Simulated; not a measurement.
ZnSe: Wannier-function calculation

- system: ZnSe (F-43m, 2 atoms in the cell)
- method: maximally localised Wannier functions of r2SCAN bands, plane waves, PAW, no spin polarisation

The structure was built on a prototype by a generator. The geometry comes from this level: r2SCAN. It belongs to a series of runs on one base structure; here: metal d and anion p. Figures and captions count atoms from 1; the log counts them from 0 in places.

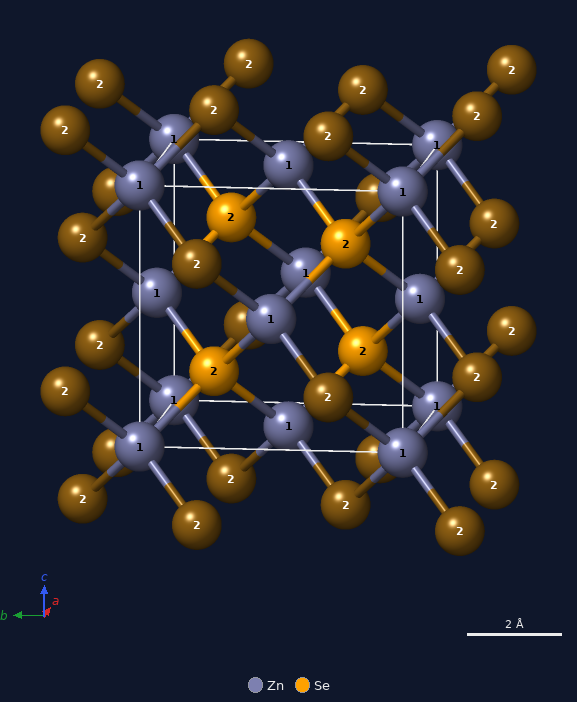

Fig. 1: The structure (ball-and-stick view of the cell 4 times as large as that of the calculation, set on its symmetry axes, seen at an oblique angle; neighbours outside the cell are drawn fainter; atoms are numbered from 1 in the order of the input). An atom can appear more than once, as a periodic image. Near neighbours in the periodic cell (some may lie outside the picture): Zn has 4 Se at 2.45 Å; Se has 4 Zn at 2.45 Å.

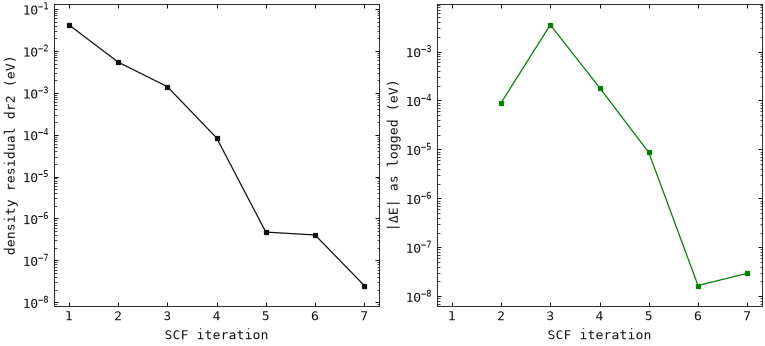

Fig. 2: Convergence of the self-consistent field: density residual dr2 and size of the energy change against the SCF iteration. The residual falls at every step.

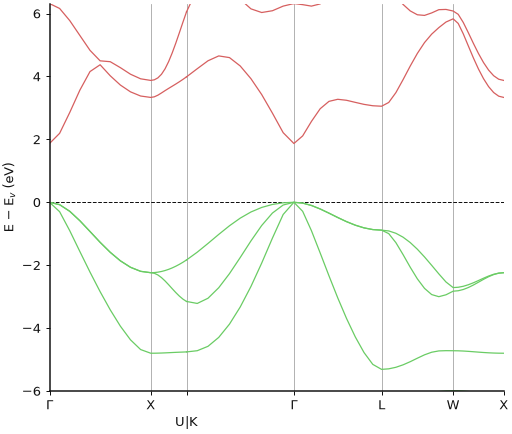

Fig. 3: Band structure along Γ–X–U|K–Γ–L–W–X, with energies from the valence-band top. There is a gap of 1.87 eV on this path, direct, at Γ.

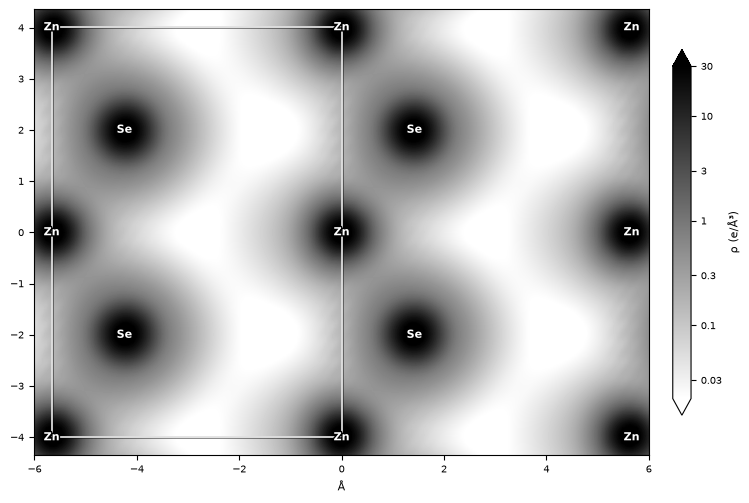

Fig. 4: Valence electron density on the (110) plane of the conventional cell. Zn–Se (2.45 Å): ρ is about 0.47 e/Å³ halfway. Away from the nuclei the density in this plane falls to 0.01 e/Å³ at its lowest. The fields are those of the smooth PAW valence density.

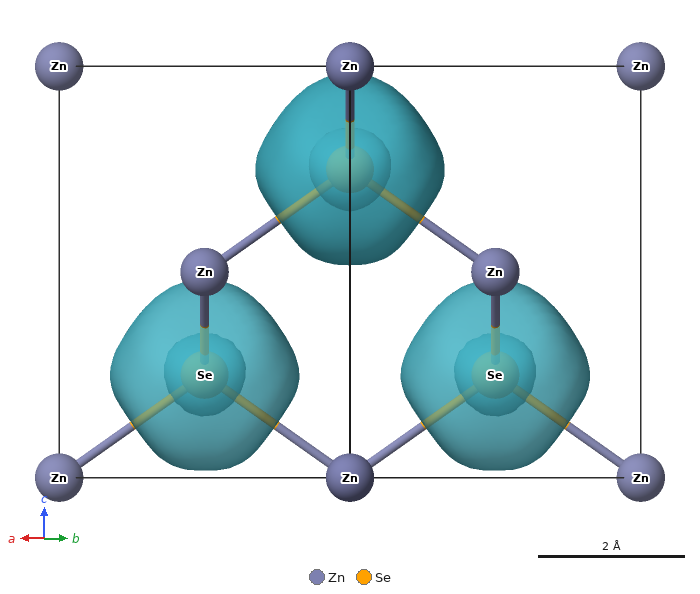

Fig. 5: Isosurface of the electron localisation function at 0.65 (cyan), seen along [110]. Only the valence region is drawn (cores and ρ < 0.01 e/Å³ removed). Sticks mark near contacts. The outline is the cell set on symmetry axes. Values along the shortest contacts: Zn–Se (2.45 Å): the ELF is about 0.60 at the midpoint.

These pictures come from the run below.

### Input file
```yaml
crystal:
  lattice:
    - [0.0, 2.8324206839, 2.8324206839]
    - [2.8324206839, 0.0, 2.8324206839]
    - [2.8324206839, 2.8324206839, 0.0]
  atoms:
    - { symbol: Zn, position: [0.0, 0.0, 0.0] }
    - { symbol: Se, position: [0.25, 0.25, 0.25] }
kpoints:
  mp_grid: { grid: [6, 6, 6] }
  band_path:
    path:
      - [[0.0, 0.0, 0.0], [-0.5, -0.5, -1.138395554352e-33], [-0.375, -0.375, 0.25]]
      - [[-0.375, 7.529697059433e-17, 0.375], [0.0, 0.0, 0.0], [-1.360406834017e-17, -1.360406834017e-17, 0.5], [-0.5, -0.25, 0.25], [-0.5, -0.5, -1.138395554352e-33]]
    npoints: 10
hamiltonian:
  xc: r2scan
scf:
  occupations: { method: fixed }
  n_extra_bands: 6
output:
  forces: false
  stress: false
  eigenvalues: true
  wannier:
    kmesh: [6, 6, 6]
    projections: [{ species: Zn, l: d, shell: 3 }, { species: Se, l: p, shell: 4 }]
    minimise: true
    write_hr: true
    conv_tol: 1.0e-08
    max_iter: 3000
  write_density: true
  write_potential: true
  elf: true
  volumetric_format: npy
```

### File wannier.win
```
! dft wannier90 interface
! projections by site (counted from 0) and shell: 0 3D, 1 4P
! states of the run's bands (counted from 1): 7-14
! their least projectability: 0.8066
num_bands = 8
num_wann  = 8
num_iter  = 2000
conv_tol = 1e-8
conv_window = 5
guiding_centres = true
write_hr = true

begin unit_cell_cart
Ang
                      0.0             2.8324206839             2.8324206839
             2.8324206839                      0.0             2.8324206839
             2.8324206839             2.8324206839                      0.0
end unit_cell_cart

begin atoms_frac
Zn                       0.0                      0.0                      0.0
Se                      0.25                     0.25                     0.25
end atoms_frac

mp_grid = 6 6 6
```

Run as:
```bash
dft run input.yaml --threads 4 --pin off --max-ram 3686MiB --backend cpu --events-out ev --progress --plain --runs-dir out
```

### Output
```
scf.n_extra_bands = 6 over 14 filled bands (N_el = 28.0): the run solves 20 bands
Engine: dft, aarch64-unknown-linux-gnu
Pseudopotentials: kind: paw
Pseudopotential: Zn, paw, valence charge 12, recommended cutoff 500 eV (meta_gga), Zn.paw
Pseudopotential: Se, paw, valence charge 16, recommended cutoff 500 eV (meta_gga), Se.paw
Functional definition: r2SCAN
  parameter k0 = 0.174
  parameter k1 = 0.065
  parameter a1 = 4.9479
  exchange = r2scan_x(k0 = k0, k1 = k1, a1 = a1)
  correlation = r2scan_c
Crystal: 2 atoms, lattice volume = 45.447 Å³
Basis set: ecut = 500 eV, 1139 PW (Γ), exchange–correlation on 120×120×120 points (64 copies of the dense FFT grid, shifted against one another)
Bands: 20, of which v1, the nominal top of the filled ones, is band 14 counted from 1 (13 counted from 0)
Symmetry: 24 space group operations
Space group: F-43m (ITA 216), of the structure as read, at distance tolerance 3.6e-5 Å
k-points: 16 of 216 (time reversal used)
Non-local potential: Zn, projectors of the file, l = 0: 2, l = 1: 2, l = 2: 3, l = 3: 1
Non-local potential: Se, projectors of the file, l = 0: 2, l = 1: 2, l = 2: 3, l = 3: 1
PAW form: soft (Blöchl's): semilocal exchange-correlation on the pseudo side does not see the compensation charge
PAW frozen core: Zn, regenerated for the run's functional (the file was generated under x = pbe(κ = 0.804, μ = 0.2195149727645171), c = pbe(β = 0.06672455060314922))
PAW frozen core: Se, regenerated for the run's functional (the file was generated under x = pbe(κ = 0.804, μ = 0.2195149727645171), c = pbe(β = 0.06672455060314922))
PAW one-centre angular grid: Zn, 590 points (default); XC on 261 of its mesh's 2673 points in the sphere
PAW one-centre angular grid: Se, 590 points (default); XC on 160 Gauss nodes
Initial density: superposition of atomic densities (neutral atoms: chi_scale 0, normalization atom), corrected by the library's trained network
Initial wavefunctions: pseudopotential atomic-orbital guess
Functional: x = r2scan, c = r2scan; τ floored in thin density (d = 2e-4 eV/Å³)
SCF iter   1: F=—  HF=-8805.498079 eV  |F-HF|=—  |Δ(HF+E_count)|=         —  Δρ=1.41e-2  dr2=4.19e-2  dr2_τ=5.72e-3  ethr=1.77e-3  ⟨swp⟩=4.9  Hψ=1412  notcnv=0  defer=57
preconditioner: auto → none  [insulator: Δε(μ)=1.864 eV  Ē_g=14.527 eV  n_scr=14 (ndim 8)  ℏωp=23.4 eV  f_vac=0.116  ε∞_Penn≈3.6]
SCF iter   2: F=—  HF=-8805.497990 eV  |F-HF|=—  |Δ(HF+E_count)|=   8.95e-5  Δρ=3.21e-3  dr2=5.40e-3  dr2_τ=1.94e-4  ethr=1.50e-4  ⟨swp⟩=2.1  Hψ=614  notcnv=0  defer=60
SCF iter   3: F=—  HF=-8805.494472 eV  |F-HF|=—  |Δ(HF+E_count)|=   3.52e-3  Δρ=2.72e-3  dr2=1.40e-3  dr2_τ=1.22e-5  ethr=1.93e-5  ⟨swp⟩=2.6  Hψ=469  notcnv=0  defer=60
SCF iter   4: F=—  HF=-8805.494655 eV  |F-HF|=—  |Δ(HF+E_count)|=   1.83e-4  Δρ=5.59e-4  dr2=8.38e-5  dr2_τ=3.96e-6  ethr=5.01e-6  ⟨swp⟩=3.0  Hψ=609  notcnv=0  defer=60
SCF iter   5: F=—  HF=-8805.494646 eV  |F-HF|=—  |Δ(HF+E_count)|=   8.66e-6  Δρ=4.00e-5  dr2=4.73e-7  dr2_τ=1.70e-8  ethr=2.99e-7  ⟨swp⟩=2.0  Hψ=556  notcnv=0  defer=57
SCF iter   6: F=—  HF=-8805.494646 eV  |F-HF|=—  |Δ(HF+E_count)|=   1.65e-8  Δρ=3.32e-5  dr2=4.04e-7  dr2_τ=4.57e-9  ethr=3.57e-10  ⟨swp⟩=7.5  Hψ=1413  notcnv=0
SCF iter   7: F=-8805.494646 eV  HF=-8805.494646 eV  |F-HF|=2.80e-9  |Δ(HF+E_count)|=   2.93e-8  Δρ=8.70e-6  dr2=2.51e-8  dr2_τ=9.90e-11  ethr=3.57e-10  ⟨swp⟩=2.9  Hψ=1029  notcnv=0
SCF 1 converged in 7 iterations: F = -8805.494646 eV  dr2 = 2.51e-8
  greatest PAW one-centre occupation: 1.000 electrons in one spin orbital (limit 2), on the Se atom at site 1 (counted from 0), in its partial waves of l = 2
NSCF: frozen V_eff on 62 k-points
NSCF: frozen V_eff on 19 k-points
the Wannier pass solved 19 of the 216 points of its mesh, and has the states at the others by symmetry: states obtained by the crystal's operations at points that were solved too leave a residual of 4.21e-13 eV (read by the count's bands and the next), within 6.67e-6 eV
SCF converged after 7 iterations
Free energy (F): -8805.494646 eV
Harris-Foulkes:  -8805.494646 eV  (|F-HF|=2.80e-9)
Internal energy: -8805.494646 eV  (E = F + TS)
E sigma→0 (E₀):  -8805.494646 eV
Fermi energy:    6.488487 eV
--- Per-component energies (eV) ---
  E_band       = -399.210361
  E_kinetic    = 249.590847
  E_local      = -4395.784235  (includes V_loc(G=0)·N_el)
  E_nonlocal   = 22.946314
  E_hartree    = 2039.688255
  E_xc         = -222.236283
  E_vxc        = -159.290417  (∫ρ·V_xc dr)
  E_paw        = -3775.484041  (= ΣΔE_a)
  E_vpaw       = -204.117318  (= ΣTr[D̂ρ^β])
  E_aug_tail   = -0.000239  (compensation charges beyond the density's cutoff)
  E_vtau       = 8.075711  (kinetic-family band-sum trace: ∫τ·v_τ [+ j·A + Jᵃ·Aᵃ] dr)
  E_ewald      = -2722.267875
  E_core_change = -1.947389  (= ΣΔE_core)
  E_smearing   = -0.000000  (= −TS)
  E_closure    = -0.000000  (closes the sum)
  Σ components = -8805.494646   (vs F -8805.494646, Δ=0.00e0)
--- Band table (eV; the first three rows and the last of 16) ---
  k-point 0: bands = ["-41.0847", "-41.0847", "-41.0847", "-41.0787", "-41.0787", "-7.2320", "-0.2108", "-0.2108", "-0.2108", "0.1917", "0.1917", "6.4885", "6.4885", "6.4885", "8.3569", "12.8072", "12.8072", "12.8072", "17.0832", "18.5505"]
  k-point 1: bands = ["-41.0847", "-41.0846", "-41.0846", "-41.0787", "-41.0787", "-7.0507", "-0.1905", "-0.1827", "-0.1827", "0.1901", "0.1901", "4.6328", "6.2326", "6.2326", "9.5619", "12.8648", "13.2205", "13.2205", "17.5178", "17.5178"]
  k-point 2: bands = ["-41.0846", "-41.0845", "-41.0845", "-41.0786", "-41.0786", "-6.6438", "-0.1345", "-0.1345", "-0.0239", "0.1983", "0.1983", "2.3966", "5.7954", "5.7954", "9.6882", "13.4736", "13.4736", "14.6019", "17.5163", "18.1628"]
  k-point 15: bands = ["-41.0847", "-41.0844", "-41.0842", "-41.0787", "-41.0785", "-6.1283", "-0.0979", "0.0217", "0.1019", "0.2064", "0.4674", "1.7448", "3.8031", "3.8857", "11.3297", "11.7663", "15.3871", "15.6794", "18.9930", "21.0069"]
Wannier search: line search 1 of at most 3000: gauge-dependent spread (as the search counts it) 0.5046327 Å², largest recent change 9.1e-2 Å² and fall left 4.5e-5 Å² against conv_tol 1.0e-8 Å², 0 stops escaped
```

### File rho_z.tsv
```
# z_ang	rho[e/angstrom^3]
# format = dft-planar-average/11
# lattice	0.000000000	2.832420684	2.832420684
# lattice	2.832420684	0.000000000	2.832420684
# lattice	2.832420684	2.832420684	0.000000000
# sites	2
# site	30	0.000000000	0.000000000	0.000000000
# site	34	1.416210342	1.416210342	1.416210342
0.000000	1.299896e0
0.133522	1.230657e0
0.267043	1.033870e0
0.400565	8.815140e-1
0.534086	8.868679e-1
0.667608	1.056923e0
0.801130	1.303729e0
0.934651	1.476370e0
1.068173	1.447537e0
1.201694	1.213851e0
1.335216	8.902672e-1
1.468738	6.013378e-1
1.602259	4.010078e-1
1.735781	2.801917e-1
1.869302	2.101084e-1
2.002824	1.677287e-1
2.136345	1.386196e-1
2.269867	1.161436e-1
2.403389	9.966248e-2
2.536910	8.913332e-2
2.670432	8.429621e-2
2.803953	8.607135e-2
2.937475	9.624331e-2
3.070997	1.179539e-1
3.204518	1.561946e-1
3.338040	2.228774e-1
3.471561	3.439698e-1
3.605083	5.524294e-1
3.738605	8.493060e-1
3.872126	1.148393e0
```

### File v_z.tsv
```
# z_ang	v_es[eV]	v_tot[eV]
# format = dft-planar-average/11
# xc	r2scan
# density_cutoff_ev	2000
# datasets	Zn=:simpson_from_first_knot:soft:shift=0	Se=:simpson_from_first_knot:soft:shift=0
# lattice	0.000000000	2.832420684	2.832420684
# lattice	2.832420684	0.000000000	2.832420684
# lattice	2.832420684	2.832420684	0.000000000
# sites	2
# site	30	0.000000000	0.000000000	0.000000000
# site	34	1.416210342	1.416210342	1.416210342
0.000000	5.145005e-1	-1.167984e1
0.133522	-2.347120e-1	-1.279597e1
0.267043	-5.324182e-1	-1.330700e1
0.400565	-3.512005e-1	-1.315322e1
0.534086	1.973640e-1	-1.247449e1
0.667608	9.794775e-1	-1.152927e1
0.801130	1.898911e0	-1.037760e1
0.934651	2.866599e0	-9.107261e0
1.068173	3.748481e0	-7.921585e0
1.201694	4.417033e0	-6.869813e0
1.335216	4.892763e0	-5.913853e0
1.468738	5.342353e0	-4.947361e0
1.602259	5.869959e0	-3.870416e0
1.735781	6.534791e0	-2.648331e0
1.869302	7.395228e0	-1.227933e0
2.002824	8.386312e0	2.990752e-1
2.136345	9.296558e0	1.668255e0
2.269867	9.903418e0	2.665423e0
2.403389	1.017863e1	3.236219e0
2.536910	1.021587e1	3.462514e0
2.670432	1.008274e1	3.427883e0
2.803953	9.748442e0	3.086409e0
2.937475	9.094286e0	2.372468e0
3.070997	8.132464e0	1.203479e0
3.204518	7.005522e0	-4.950285e-1
3.338040	5.841498e0	-2.506105e0
3.471561	4.699118e0	-4.575278e0
3.605083	3.606892e0	-6.584373e0
3.738605	2.565709e0	-8.422449e0
3.872126	1.519870e0	-1.013409e1
```

### Results in brief

| quantity | value |
| --- | --- |
| outcome | converged |
| space group (tolerance 0.01 Å) | F-43m (216) |
| electrons treated | 28 |
| free energy | −8805.4946 eV |
| total spread of the Wannier functions | 8.757 Å² |
| Fermi energy | 6.488 eV |
| gap on the k-point mesh | 1.87 eV |
| hardware | 4 threads of Arm Neoverse V2, 24 GiB of memory available, shared host |
| wall time | 3 s (CPU time 11 s) |
| peak memory | 0.4 GiB |
